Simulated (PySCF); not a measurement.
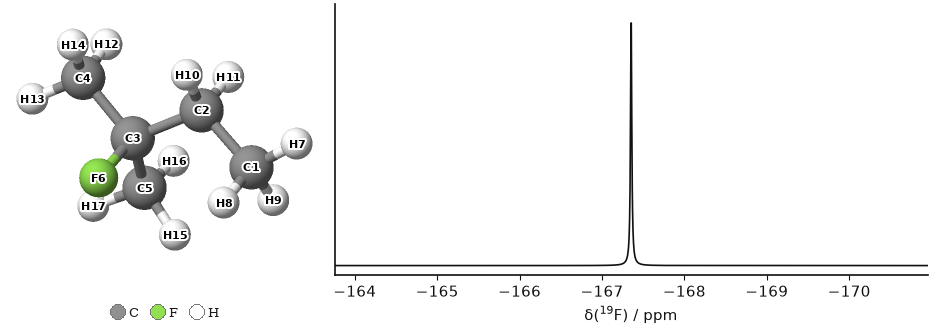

Spectrum and numbered structure of C₅H₁₁F (CH3CH2CF(CH3)2), SMILES CCC(C)(C)F. GIAO shifts, ωB97X-D/pcSseg-2, PySCF 2.14.0, at a PBE0-D3(BJ)/def2-SVP geometry (no frequency check), against CFCl₃ for ¹⁹F computed at the same level (¹⁹F: this reference is a hard case for the method, so all values can be off together by tens of ppm, and differences between signals are safer). Gas phase, fully decoupled, line heights follow the number of nuclei, widths are arbitrary (no quadrupolar broadening); values of one conformer, averaged over nuclei that symmetry or rotation about single bonds exchange, these motions taken as fast; other conformers aren't averaged in.

### Where does the ¹⁹F line lie?

At −167.4 ppm (F6).

Cost: the wB97X-D/pcSseg-2 NMR shielding run behind this (17 atoms in its input) took 1.8 min of wall time on one thread (processor not recorded).
